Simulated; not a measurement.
Geometry relaxation of SnPH$_{7}$

SnPH$_{7}$, computed with RKS BHLYP/def2-SVP.

The input holds or restrains some coordinates. It belongs to a series of runs on one base structure; here: pulled along the bonds that form and break, towards end A. Figures and captions count atoms from 1; the log counts them from 0 in places.

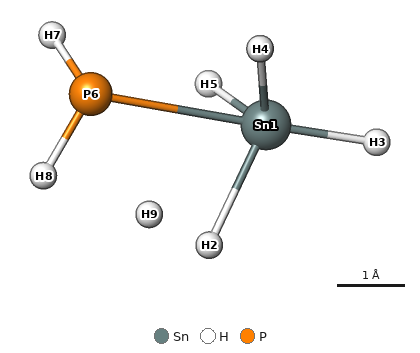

Figure 1. The structure as given in the input (ball-and-stick view, seen at a tilt; atoms are numbered from 1 in the order of the input). Sticks mark near contacts. Bond lengths as drawn: H–P 1.42 Å, H–Sn 1.74 to 2.09 Å and P–Sn 2.76 Å.

Key numbers:

| quantity | value |
| --- | --- |
| outcome | converged under the restraints of the input |
| total energy | −15227.4346 eV |
| mean-field energy | −15227.4346 eV |
| largest force (length of the vector) at the end, held atoms and coordinates included | 0.627 eV/Å |
| hardware | 1 thread of Intel Xeon @ 2.50GHz (Skylake/Cascade Lake), 32 GiB of memory available, shared host |
| wall time | 58 s |
| peak memory | 0.18 GiB |

The input:
```yaml
crystal:
  periodic: [false, false, false]
  atoms:
    - { symbol: Sn, position_ang: [0.0, 0.0, 0.0] }
    - { symbol: H, position_ang: [0.0, 0.0, 2.09] }
    - { symbol: H, position_ang: [1.6408, 0.0, -0.5794] }
    - { symbol: H, position_ang: [-0.8195, 1.4198, -0.5794] }
    - { symbol: H, position_ang: [-0.8195, -1.4198, -0.5794] }
    - { symbol: P, position_ang: [-2.6192, 0.0, 0.8703] }
    - { symbol: H, position_ang: [-3.3856, -0.8853, 0.067] }
    - { symbol: H, position_ang: [-2.669, -0.4268, 2.2237] }
    - { symbol: H, position_ang: [-1.0285, 0.0, 2.1074] }
basis:
  gaussian: { orbitals: def2-SVP }
hamiltonian:
  xc: { name: BHLYP }
relax:
  f_tol: 0.15
  max_steps: 25
  restrain:
    - { distance: [0, 5], at: 3.66, k: 30.0 }
    - { distance: [8, 1], at: 1.86, k: 30.0 }
    - { distance: [0, 1], at: 1.74, k: 30.0 }
    - { distance: [8, 5], at: 1.42, k: 30.0 }
```

Command:
```bash
dft run input.yaml --threads 1 --pin off --max-ram 2048MiB --backend cpu --events-out ev --progress --plain --runs-dir out
```

What the program printed:
```
The last accepted step is kept in [file] (removed where the run ends without a failure and the disk answers)
Engine: dft, x86_64-unknown-linux-gnu
Functional definition: BHLYP
  parameter a = 0.5
  exchange = (1 - a)*b88_x + a*exact_x
  correlation = lyp_c
934 factors; integrals over basis functions are off by at most 5.2e-4 eV
mean field evaluation 1: about -15221.2229 eV, gradient 1.8e1 eV
mean field evaluation 2: about -15221.4246 eV, gradient 1.7e1 eV
mean field evaluation 4: about -15222.4405 eV, gradient 5.1e-1 eV
mean field evaluation 8: about -15222.4429 eV, gradient 3.6e-2 eV
mean field evaluation 16: about -15222.4431 eV, gradient 7.9e-5 eV
mean field -15222.44306955 eV, -559.4144646635 hartree, gradient 7.9e-5 eV, S^2 0.000000; 2 other end points of the search recorded, 0 dependent functions left out
the calculation of the forces begins
reference -15222.44324883 eV, -559.4144712519 hartree; 22, 22 occupied and 57, 57 virtual orbitals, 934 factors
relax step   1: F+E_penalty+E_count = -15222.44306955 eV  Δ(F+E_penalty+E_count) = +0.000e0 eV  max|allowed force component| = 2.077e0 eV/Å  E_restraint = 29.66723159 eV  max|allowed force component, restraints' pulls added| = 3.695e1 eV/Å  Δτ_max = 0.0000 Å  (50 SCF iters, accepted)
  distance Sn 0 - P 5 = 2.7600 Å
  distance H 8 - H 1 = 1.0286 Å
  distance Sn 0 - H 1 = 2.0900 Å
  distance H 8 - P 5 = 2.0151 Å
these checks for a lower state are left out or cut short: starts, cluster_reference, orbital_swaps, neighbouring_geometries, increment
934 factors; integrals over basis functions are off by at most 4.8e-4 eV
mean field evaluation 32: about -15222.7668 eV, gradient 1.4e-5 eV
mean field -15222.76683515 eV, -559.4263628298 hartree, gradient 1.4e-5 eV, S^2 0.000000; 0 other end points of the search recorded, 0 dependent functions left out
[... from here on the field's lines of each further geometry are left out, up to the last ...]
relax step   2: F+E_penalty+E_count = -15222.76683515 eV  Δ(F+E_penalty+E_count) = -3.238e-1 eV  max|allowed force component| = 2.870e0 eV/Å  E_restraint = 14.75252089 eV  max|allowed force component, restraints' pulls added| = 2.699e1 eV/Å  Δτ_max = 0.1959 Å  (35 SCF iters, accepted)
relax step   3: F+E_penalty+E_count = -15223.56635597 eV  Δ(F+E_penalty+E_count) = -7.995e-1 eV  max|allowed force component| = 3.912e0 eV/Å  E_restraint = 5.35221572 eV  max|allowed force component, restraints' pulls added| = 1.461e1 eV/Å  Δτ_max = 0.1959 Å  (28 SCF iters, accepted)
relax step   4: F+E_penalty+E_count = -15225.08457627 eV  Δ(F+E_penalty+E_count) = -1.518e0 eV  max|allowed force component| = 3.844e0 eV/Å  E_restraint = 0.99587697 eV  max|allowed force component, restraints' pulls added| = 4.607e0 eV/Å  Δτ_max = 0.1944 Å  (25 SCF iters, accepted)
relax step   5: F+E_penalty+E_count = -15226.54787483 eV  Δ(F+E_penalty+E_count) = -1.463e0 eV  max|allowed force component| = 1.652e0 eV/Å  E_restraint = 0.15459225 eV  max|allowed force component, restraints' pulls added| = 2.360e0 eV/Å  Δτ_max = 0.1946 Å  (24 SCF iters, accepted)
relax step   6: F+E_penalty+E_count = -15227.15651968 eV  Δ(F+E_penalty+E_count) = -6.086e-1 eV  max|allowed force component| = 1.072e0 eV/Å  E_restraint = 0.02832705 eV  max|allowed force component, restraints' pulls added| = 1.227e0 eV/Å  Δτ_max = 0.1902 Å  (21 SCF iters, accepted)
relax step   7: F+E_penalty+E_count = -15227.36683839 eV  Δ(F+E_penalty+E_count) = -2.103e-1 eV  max|allowed force component| = 7.147e-1 eV/Å  E_restraint = 0.01076328 eV  max|allowed force component, restraints' pulls added| = 7.512e-1 eV/Å  Δτ_max = 0.1916 Å  (22 SCF iters, accepted)
relax step   8: F+E_penalty+E_count = -15227.41944617 eV  Δ(F+E_penalty+E_count) = -5.261e-2 eV  max|allowed force component| = 3.903e-1 eV/Å  E_restraint = 0.01119436 eV  max|allowed force component, restraints' pulls added| = 1.726e-1 eV/Å  Δτ_max = 0.2000 Å  (23 SCF iters, accepted)
relax step   9: F+E_penalty+E_count = -15227.42898748 eV  Δ(F+E_penalty+E_count) = -9.541e-3 eV  max|allowed force component| = 4.446e-1 eV/Å  E_restraint = 0.00704130 eV  max|allowed force component, restraints' pulls added| = 3.000e-2 eV/Å  Δτ_max = 0.1748 Å  (23 SCF iters, accepted)
relax step  10: F+E_penalty+E_count = -15227.42776556 eV  Δ(F+E_penalty+E_count) = +1.222e-3 eV  max|allowed force component| = 6.851e-1 eV/Å  E_restraint = 0.01883075 eV  max|allowed force component, restraints' pulls added| = 5.427e-1 eV/Å  Δτ_max = 0.1881 Å  (23 SCF iters, rejected (line search))
relax step  11: F+E_penalty+E_count = -15227.42932745 eV  Δ(F+E_penalty+E_count) = -3.400e-4 eV  max|allowed force component| = 4.654e-1 eV/Å  E_restraint = 0.00485062 eV  max|allowed force component, restraints' pulls added| = 1.594e-1 eV/Å  Δτ_max = 0.0923 Å  (20 SCF iters, accepted)
relax step  12: F+E_penalty+E_count = -15227.43250968 eV  Δ(F+E_penalty+E_count) = -3.182e-3 eV  max|allowed force component| = 5.182e-1 eV/Å  E_restraint = 0.00708663 eV  max|allowed force component, restraints' pulls added| = 1.898e-1 eV/Å  Δτ_max = 0.0669 Å  (21 SCF iters, accepted)
the calculation of the forces begins
reference -15227.43464330 eV, -559.5979016154 hartree; 22, 22 occupied and 57, 57 virtual orbitals, 935 factors
relax step  13: F+E_penalty+E_count = -15227.43446527 eV  Δ(F+E_penalty+E_count) = -1.956e-3 eV  max|allowed force component| = 4.738e-1 eV/Å  E_restraint = 0.00621936 eV  max|allowed force component, restraints' pulls added| = 1.187e-2 eV/Å  Δτ_max = 0.0781 Å  (21 SCF iters, accepted)
```

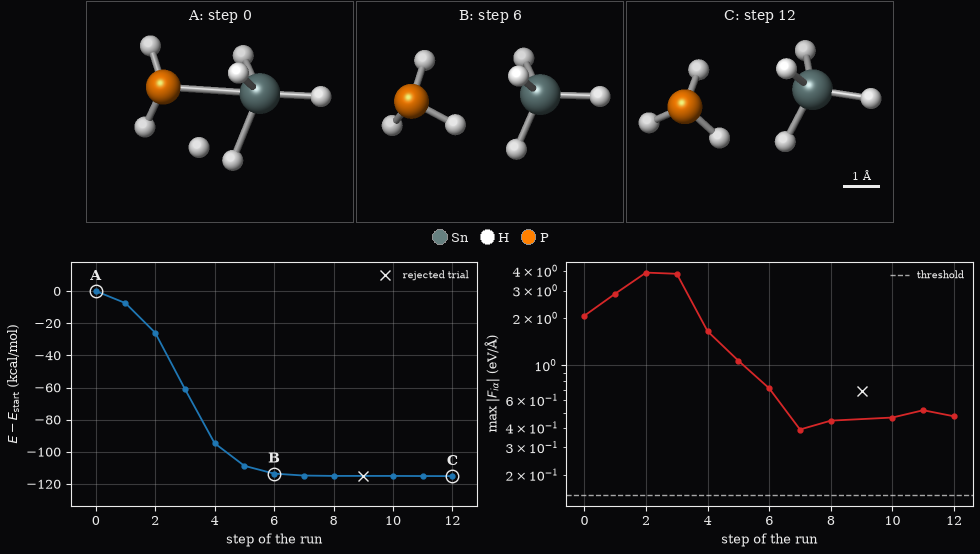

Figure 2. Frames of the restrained relaxation (ball-and-stick view, seen at a tilt) above the curves, on which the letters mark them (the first geometry is step 0 here and step 1 in the log).

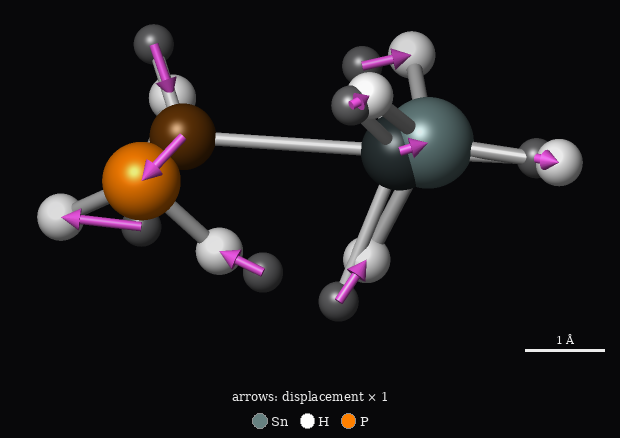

Figure 3. Start (faint) and end (solid) with the displacements as pink arrows, at true length (ball-and-stick view, seen at a tilt). The two geometries are laid on each other by the best rigid fit. Over 12 geometry steps the energy falls by 115.1 kcal/mol. The largest force component goes from 2.1 to 0.47 eV/Å. The line search rejected the trial step at point 9 (counted from 0) and went back. H8 moves most after the best rigid fit: 1.03 Å. By element the largest moves are H 1.03 Å, P 0.79 Å, Sn 0.38 Å. Distances before and after: Sn1–P6 2.760 → 3.670 Å, P6–H9 2.015 → 1.418 Å, Sn1–H2 2.090 → 1.728 Å, Sn1–H3 1.740 → 1.704 Å. New bonds form: P6–H9 (2.02 → 1.42 Å). Bonds break: Sn1–P6 (2.76 → 3.67 Å). Among the angles that change: H7–P6–H8 109.4° → 93.8°. (Atoms are counted from 1 in the order of the input.)

```
  distance Sn 0 - P 5 = 3.6703 Å
  distance H 8 - H 1 = 1.8728 Å
  distance Sn 0 - H 1 = 1.7282 Å
  distance H 8 - P 5 = 1.4183 Å
935 factors; integrals over basis functions are off by at most 6.0e-4 eV
mean field -15227.43446527 eV, -559.5978950729 hartree, gradient 5.0e-5 eV, S^2 0.000000; 1 other end points of the search recorded, 0 dependent functions left out
the calculation of the forces begins
reference -15227.43464330 eV, -559.5979016154 hartree; 22, 22 occupied and 57, 57 virtual orbitals, 935 factors
Total energy: -15227.43464330 eV, -559.5979016154 hartree
Atom 0 at     0.304827    -0.037025    -0.208227 Å, force     0.234732    -0.039607     0.214125 eV/Å
Atom 1 at     0.119392    -0.156195     1.505820 Å, force     0.411300     0.002856    -0.473832 eV/Å
Atom 2 at     1.936761     0.227242    -0.621987 Å, force     0.003773     0.000091    -0.002319 eV/Å
Atom 3 at    -0.651042     1.260612    -0.757465 Å, force     0.002147    -0.000542    -0.005260 eV/Å
Atom 4 at    -0.239075    -1.489084    -0.915489 Å, force     0.004939    -0.005094    -0.005665 eV/Å
Atom 5 at    -2.923230     0.255092     1.513857 Å, force    -0.238395     0.000387     0.170960 eV/Å
Atom 6 at    -2.898767    -0.805862     0.573346 Å, force    -0.002700     0.004398     0.002284 eV/Å
Atom 7 at    -3.684139    -0.476113     2.460244 Å, force    -0.001570     0.005290    -0.000793 eV/Å
Atom 8 at    -1.665228    -0.090766     2.070102 Å, force    -0.414226     0.032220     0.100499 eV/Å
Dipole moment:     0.057243    -0.146056     0.036352 e Å
```

Trajectory as extended XYZ (Å, eV, eV/Å), 12 of the 13 frames kept, from step=1 to step=13:
```
9
Properties=species:S:1:pos:R:3:forces:R:3 step=1 energy=-15222.44307
Sn    0.0000    0.0000    0.0000   -1.7956  -0.0186  -1.1724
H     0.0000    0.0000    2.0900   -1.0216   0.1776   0.2270
H     1.6408    0.0000   -0.5794    0.3451   0.0645   0.7408
H    -0.8195    1.4198   -0.5794    1.0253  -0.0481   0.0462
H    -0.8195   -1.4198   -0.5794    1.0832  -0.0571   0.0803
P    -2.6192    0.0000    0.8703   -1.4459   2.0000   0.7859
H    -3.3856   -0.8853    0.0670    0.4548  -0.8319   0.6161
H    -2.6690   -0.4268    2.2237   -0.7219  -0.4450   0.2091
H    -1.0285    0.0000    2.1074    2.0766  -0.8413  -1.5330
9
Properties=species:S:1:pos:R:3:forces:R:3 step=2 energy=-15222.76684
Sn    0.1287   -0.0001    0.0068   -1.7052   0.3114   0.7728
H     0.1110    0.0014    2.0219    0.3465   0.0238  -1.7841
H     1.6504    0.0006   -0.5754    1.6121  -0.0020  -0.5603
H    -0.8088    1.4168   -0.5779    1.0695  -0.7432   0.4861
H    -0.8083   -1.4176   -0.5776    0.8919   0.6654   0.6949
P    -2.7062    0.0199    0.9690   -0.8693   2.8697   0.6088
H    -3.3804   -0.8898    0.0758    1.1555  -1.0145   0.8410
H    -2.6766   -0.4363    2.2430   -1.8506  -1.1583   1.6465
H    -1.2103   -0.0069    2.0347   -0.6505  -0.9523  -2.7057
9
Properties=species:S:1:pos:R:3:forces:R:3 step=3 energy=-15223.56636
Sn    0.2489    0.0033    0.0345   -3.9122   0.1466   1.2467
H     0.2149    0.0020    1.9356    0.6169  -0.0106  -1.8913
H     1.6772   -0.0001   -0.5931    2.7428  -0.0263  -1.1645
H    -0.7979    1.4033   -0.5688    1.2763  -1.0145   0.5966
H    -0.8013   -1.4043   -0.5648    1.2201   0.9924   0.6930
P    -2.7851    0.0527    1.0607   -0.3452   3.0129  -0.5950
H    -3.3609   -0.8997    0.0878    1.6015  -0.5198   1.2070
H    -2.7053   -0.4533    2.2685   -2.2578  -2.0511   2.9105
H    -1.3910   -0.0162    1.9597   -0.9424  -0.5295  -3.0030
9
Properties=species:S:1:pos:R:3:forces:R:3 step=4 energy=-15225.08458
Sn    0.3242   -0.0036    0.0442   -3.8435   0.1050   0.4579
H     0.2832    0.0037    1.8287    0.4950  -0.0266  -1.0723
H     1.7545   -0.0015   -0.6296    2.1233  -0.0184  -0.9157
H    -0.7553    1.3697   -0.5493    1.2251  -0.9035   0.5354
H    -0.7579   -1.3714   -0.5467    1.2272   0.8438   0.5579
P    -2.9139    0.1198    1.1790   -0.0294   1.6811  -1.2304
H    -3.3052   -0.9038    0.1292    1.4200   0.4242   1.6189
H    -2.7903   -0.5151    2.3301   -2.0315  -2.2344   2.5404
H    -1.5398   -0.0099    1.8346   -0.5861   0.1289  -2.4920
9
Properties=species:S:1:pos:R:3:forces:R:3 step=5 energy=-15226.54788
Sn    0.3237   -0.0102   -0.0024   -1.6519   0.1169   0.3502
H     0.2816   -0.0008    1.7473    0.4753  -0.0257  -0.6432
H     1.8297   -0.0007   -0.6637    0.8776  -0.0147  -0.3496
H    -0.6789    1.3282   -0.5219    0.6242  -0.2514   0.1468
H    -0.6776   -1.3385   -0.5192    0.6039   0.1498   0.1291
P    -3.0138    0.1721    1.2860    0.6675   0.0079  -0.7491
H    -3.2318   -0.8791    0.2171    0.7824   0.8896   1.4793
H    -2.9418   -0.6191    2.3945   -1.3887  -1.2780   1.1195
H    -1.5915    0.0359    1.6825   -0.9903   0.4056  -1.4830
9
Properties=species:S:1:pos:R:3:forces:R:3 step=6 energy=-15227.15652
Sn    0.3154   -0.0122   -0.0423   -0.3999   0.0596   0.3037
H     0.2665   -0.0022    1.6894    0.4728  -0.0244  -0.4010
H     1.8740   -0.0004   -0.6766    0.2785  -0.0113  -0.1085
H    -0.6153    1.3380   -0.5327    0.2400   0.0381  -0.0553
H    -0.6082   -1.3611   -0.5303    0.2422  -0.1027  -0.0679
P    -3.0457    0.1920    1.3683    0.5081  -0.7564  -0.3814
H    -3.1713   -0.8454    0.3053    0.3583   0.8732   1.0717
H    -3.1011   -0.7126    2.4397   -0.6913  -0.3381   0.2231
H    -1.6148    0.0916    1.5994   -1.0088   0.2620  -0.5843
9
Properties=species:S:1:pos:R:3:forces:R:3 step=8 energy=-15227.41945
Sn    0.2842   -0.0130   -0.1294    0.2829  -0.0441   0.2120
H     0.2096   -0.0159    1.5951    0.3842  -0.0113  -0.3903
H     1.9036    0.0367   -0.6593    0.0035   0.0099  -0.0264
H    -0.5665    1.3553   -0.6854    0.0080  -0.0235  -0.0113
H    -0.4706   -1.4367   -0.6858    0.0373   0.0213  -0.0280
P    -3.0184    0.2003    1.4736   -0.2683  -0.0182   0.1856
H    -2.9603   -0.7684    0.4401    0.0154   0.0206   0.0138
H    -3.4316   -0.7382    2.4508   -0.0864   0.0034   0.0089
H    -1.6506    0.0679    1.8204   -0.3766   0.0420   0.0355
9
Properties=species:S:1:pos:R:3:forces:R:3 step=9 energy=-15227.42899
Sn    0.2892   -0.0334   -0.1591    0.2904  -0.0213   0.1813
H     0.1682   -0.1126    1.5625    0.3948  -0.0192  -0.4446
H     1.9144    0.1259   -0.6506    0.0014   0.0060   0.0069
H    -0.6097    1.3138   -0.6898   -0.0021  -0.0159   0.0068
H    -0.3652   -1.4593   -0.8229    0.0009  -0.0076   0.0046
P    -2.9908    0.2250    1.4710   -0.2678   0.0321   0.1823
H    -2.8916   -0.8138    0.5122    0.0002  -0.0069   0.0061
H    -3.5547   -0.6149    2.4647   -0.0109   0.0100  -0.0187
H    -1.6603    0.0571    1.9322   -0.4070   0.0228   0.0754
9
Properties=species:S:1:pos:R:3:forces:R:3 step=10 energy=-15227.42777 accepted=F
Sn    0.2989   -0.0453   -0.2069    0.2785  -0.0727   0.2317
H     0.1264   -0.1982    1.5103    0.4107  -0.0043  -0.5092
H     1.9355    0.2161   -0.6367   -0.1101  -0.0179   0.0263
H    -0.6567    1.2782   -0.7001    0.0271  -0.0368  -0.0203
H    -0.2688   -1.4843   -0.9346    0.0331   0.0707   0.0123
P    -2.9516    0.2506    1.4714   -0.1238  -0.3080   0.5149
H    -2.8265   -0.8567    0.5865   -0.0749   0.0675   0.0901
H    -3.6888   -0.4830    2.4659    0.2445   0.1920  -0.3350
H    -1.6688    0.0104    2.0643   -0.6851   0.1095  -0.0109
9
Properties=species:S:1:pos:R:3:forces:R:3 step=11 energy=-15227.42933
Sn    0.2976   -0.0371   -0.1800    0.2734  -0.0527   0.2006
H     0.1482   -0.1503    1.5388    0.4085  -0.0144  -0.4654
H     1.9292    0.1727   -0.6365   -0.0370   0.0015   0.0074
H    -0.6346    1.2909   -0.6982    0.0102   0.0015  -0.0047
H    -0.3153   -1.4669   -0.8785    0.0194   0.0056   0.0090
P    -2.9676    0.2404    1.4740   -0.2895  -0.1387   0.2011
H    -2.8835   -0.8365    0.5494   -0.0195   0.0743   0.0569
H    -3.6143   -0.5446    2.4710    0.0670   0.0854  -0.1012
H    -1.6603    0.0193    1.9802   -0.4325   0.0376   0.0963
9
Properties=species:S:1:pos:R:3:forces:R:3 step=12 energy=-15227.43251
Sn    0.2975   -0.0385   -0.1939    0.2957  -0.0544   0.1887
H     0.1340   -0.1671    1.5225    0.4018   0.0012  -0.4780
H     1.9269    0.2029   -0.6371   -0.0013  -0.0001   0.0200
H    -0.6334    1.2859   -0.7233   -0.0206  -0.0227   0.0028
H    -0.2649   -1.4822   -0.9065   -0.0159   0.0221   0.0064
P    -2.9523    0.2487    1.4871   -0.1990  -0.1428   0.2810
H    -2.8864   -0.8345    0.5701   -0.0104   0.0496   0.0383
H    -3.6570   -0.5049    2.4692    0.0679   0.0858  -0.1063
H    -1.6649   -0.0225    2.0321   -0.5182   0.0614   0.0471
9
Properties=species:S:1:pos:R:3:forces:R:3 step=13 energy=-15227.43447
Sn    0.3048   -0.0370   -0.2082    0.2347  -0.0396   0.2141
H     0.1194   -0.1562    1.5058    0.4113   0.0029  -0.4738
H     1.9368    0.2272   -0.6220    0.0038   0.0001  -0.0023
H    -0.6510    1.2606   -0.7575    0.0021  -0.0005  -0.0053
H    -0.2391   -1.4891   -0.9155    0.0049  -0.0051  -0.0057
P    -2.9232    0.2551    1.5139   -0.2384   0.0004   0.1710
H    -2.8988   -0.8059    0.5733   -0.0027   0.0044   0.0023
H    -3.6841   -0.4761    2.4602   -0.0016   0.0053  -0.0008
H    -1.6652   -0.0908    2.0701   -0.4142   0.0322   0.1005
```
